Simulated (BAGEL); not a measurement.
**HF/def2-SVPD (density fitting with qzvpp-jkfit) run of [BF4]− (SMILES F[B-](F)(F)F)**

What is the vertical singlet–triplet gap of [BF4]− at HF/def2-SVPD (density fitting with qzvpp-jkfit)? 

Program for the calculation: BAGEL 1.2.2.

3 further runs of the same task are left out: 1 that didn't finish, 2 set aside as unsound or not needed.

**1. The system as given**

[BF4]− has 5 atoms, charge -1, and is taken as a singlet. SMILES: `F[B-](F)(F)F`. Geometry: relaxed at GFN2-xTB.

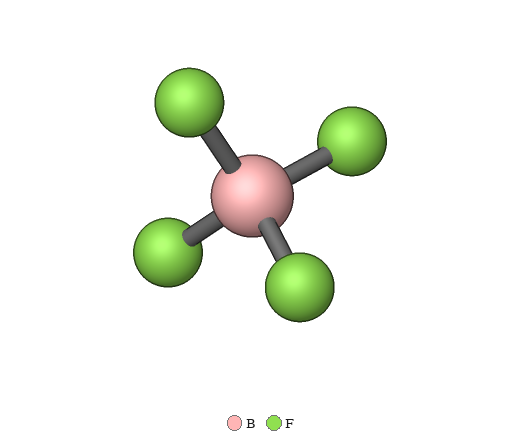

The structure, seen from a chosen angle (boron pink, fluorine green).

**2. The energy at HF/def2-SVPD (density fitting with qzvpp-jkfit)**

Contents of hf.json:

```json
{ "bagel": [

{
  "title": "molecule",
  "basis": "def2-svpd.json",
  "df_basis": "qzvpp-jkfit",
  "angstrom": true,
  "geometry": [
    { "atom": "B", "xyz": [    0.000220,   -0.000290,   -0.000010 ] },
    { "atom": "F", "xyz": [    0.010510,   -0.018630,    1.389730 ] },
    { "atom": "F", "xyz": [    1.306820,    0.011170,   -0.473790 ] },
    { "atom": "F", "xyz": [   -0.662480,    1.138520,   -0.442770 ] },
    { "atom": "F", "xyz": [   -0.655070,   -1.130770,   -0.473170 ] }
  ]
},
{ "title": "hf", "charge": -1 },
{ "title": "print", "file": "orbitals.molden", "orbitals": true }

]}
```

The basis set def2-SVPD is read from a file made from the Basis Set Exchange's data (not shown).

Command:

```
BAGEL_NUM_THREADS=1 BAGEL hf.json > hf.out
```

Output:

```text
* using 1 threads per process

  ===============================================================
  ===============================================================

  *** Geometry ***

  { "atom" : "B", "xyz" : [      0.000416,     -0.000548,     -0.000019 ] },
  { "atom" : "F", "xyz" : [      0.019861,     -0.035206,      2.626209 ] },
  { "atom" : "F", "xyz" : [      2.469532,      0.021108,     -0.895333 ] },
  { "atom" : "F", "xyz" : [     -1.251906,      2.151491,     -0.836714 ] },
  { "atom" : "F", "xyz" : [     -1.237903,     -2.136846,     -0.894162 ] },

  Number of auxiliary basis functions:      383

  Since a DF basis is specified, we compute 2- and 3-index integrals:
    o Being stored without compression. Storage requirement is 0.038 GB

  Number of basis functions:      112
  Number of electrons      :       41

    * METHOD: MOLECULE                             0.16

  *** RHF ***

  === Nuclear Repulsion ===
   181.8453382141

      * DIIS with orbital gradients will be used.

  === RHF iteration (def2-svpd.json) ===
      0       -421.92037062          0.02609272           0.06
      1       -422.26086284          0.01763790           0.06
      2       -422.42267502          0.00127803           0.06
      3       -422.42366790          0.00015098           0.06
      4       -422.42368131          0.00002953           0.06
      5       -422.42368226          0.00000555           0.06
      6       -422.42368229          0.00000106           0.06
      7       -422.42368230          0.00000023           0.06
      8       -422.42368230          0.00000008           0.06
      9       -422.42368230          0.00000001           0.06
     10       -422.42368230          0.00000000           0.06
    * SCF iteration converged.

    * Permanent dipole moment:
           (   -0.000647,     0.001196,     0.000069) a.u.

    * METHOD: HF                                   0.76

    * METHOD: PRINT                                0.03

  ===============================================================
```

It took 1.1 s on 1 thread of Arm Neoverse V1, shared host; peak memory 0.12 GiB.

**3. The triplet**

Contents of calc.json:

```json
{ "bagel": [

{
  "title": "molecule",
  "basis": "def2-svpd.json",
  "df_basis": "qzvpp-jkfit",
  "angstrom": true,
  "geometry": [
    { "atom": "B", "xyz": [       0.000220,      -0.000290,      -0.000010 ] },
    { "atom": "F", "xyz": [       0.010510,      -0.018630,       1.389730 ] },
    { "atom": "F", "xyz": [       1.306820,       0.011170,      -0.473790 ] },
    { "atom": "F", "xyz": [      -0.662480,       1.138520,      -0.442770 ] },
    { "atom": "F", "xyz": [      -0.655070,      -1.130770,      -0.473170 ] }
  ]
},

{
  "title": "uhf",
  "charge": -1,
  "nopen": 2
},

{
  "title": "print",
  "file": "orbitals.molden",
  "orbitals": true
}

]}
```

The basis set def2-SVPD is read from a file made from the Basis Set Exchange's data (not shown).

Command:

```
BAGEL_NUM_THREADS=1 BAGEL calc.json > calc.out
```

Output:

```text
* using 1 threads per process

  ===============================================================
  ===============================================================

  *** Geometry ***

  { "atom" : "B", "xyz" : [      0.000416,     -0.000548,     -0.000019 ] },
  { "atom" : "F", "xyz" : [      0.019861,     -0.035206,      2.626209 ] },
  { "atom" : "F", "xyz" : [      2.469532,      0.021108,     -0.895333 ] },
  { "atom" : "F", "xyz" : [     -1.251906,      2.151491,     -0.836714 ] },
  { "atom" : "F", "xyz" : [     -1.237903,     -2.136846,     -0.894162 ] },

  Number of auxiliary basis functions:      383

  Since a DF basis is specified, we compute 2- and 3-index integrals:
    o Being stored without compression. Storage requirement is 0.038 GB

  Number of basis functions:      112
  Number of electrons      :       41

    * METHOD: MOLECULE                             0.16

  *** Open-shell HF ***

  === Nuclear Repulsion ===
   181.8453382141

      * DIIS with orbital gradients will be used.

  === UHF iteration (def2-svpd.json) ===
      0       -421.48245215          0.04423934           0.12
      1       -421.86826668          0.03166897           0.12
      2       -421.98317462          0.01694716           0.12
      3       -422.03024267          0.00191101           0.12
      4       -422.03628349          0.00185018           0.12
      5       -422.03998297          0.00136919           0.12
      6       -422.04585978          0.00108235           0.12
      7       -422.04773461          0.00107832           0.12
      8       -422.04923741          0.00127216           0.12
      9       -422.04772952          0.00095184           0.12
     10       -422.04744276          0.00076642           0.12
     11       -422.04874128          0.00054801           0.12
     12       -422.05010766          0.00042701           0.12
     13       -422.05044068          0.00027466           0.12
     14       -422.05057497          0.00013692           0.12
     15       -422.05060765          0.00010223           0.12
     16       -422.05062883          0.00007733           0.12
     17       -422.05064214          0.00007069           0.13
     18       -422.05066985          0.00006469           0.12
     19       -422.05068199          0.00006312           0.12
     20       -422.05068501          0.00006320           0.12
     21       -422.05068997          0.00006694           0.12
     22       -422.05068266          0.00005783           0.12
     23       -422.05068651          0.00006165           0.12
     24       -422.05068729          0.00005065           0.12
     25       -422.05070307          0.00004021           0.12
     26       -422.05070988          0.00002875           0.12
[... 37 lines of this table left out ...]
     64       -422.05071802          0.00000005           0.12
     65       -422.05071802          0.00000006           0.13
     66       -422.05071802          0.00000006           0.12
     67       -422.05071802          0.00000006           0.12
     68       -422.05071802          0.00000006           0.12
     69       -422.05071802          0.00000005           0.12
     70       -422.05071802          0.00000004           0.12
     71       -422.05071802          0.00000003           0.12
     72       -422.05071802          0.00000002           0.12
     73       -422.05071802          0.00000002           0.12
     74       -422.05071802          0.00000001           0.12
     75       -422.05071802          0.00000001           0.12
     76       -422.05071802          0.00000001           0.12
    * SCF iteration converged.

    * S^2 (UHF) is 2.0479

    * Permanent dipole moment:
           (   -0.131533,     0.226949,     0.194237) a.u.

    * METHOD: UHF                                  9.44

    * METHOD: PRINT                                0.03

  ===============================================================
```

Wall time 9.9 s (1 thread of Arm Neoverse V1, shared host); peak memory 0.12 GiB.

**4. Outcome**

At HF/def2-SVPD (density fitting with qzvpp-jkfit):

| quantity | value |
| --- | --- |
| singlet: total energy | -422.42368 Eh |
| singlet: HOMO energy | -10.44 eV |
| singlet: LUMO energy | 6.58 eV |
| singlet: HOMO–LUMO gap (to an unbound level, set by the basis) | 17.02 eV |
| triplet: total energy | -422.05072 Eh |
| triplet: ⟨S²⟩ | 2.048 |
| vertical energy of the triplet above the singlet | 10.149 eV |

**Reading.** At this shape the triplet lies 10.15 eV (979 kJ/mol) above the singlet. For an anion a state so high probably lies above electron detachment.
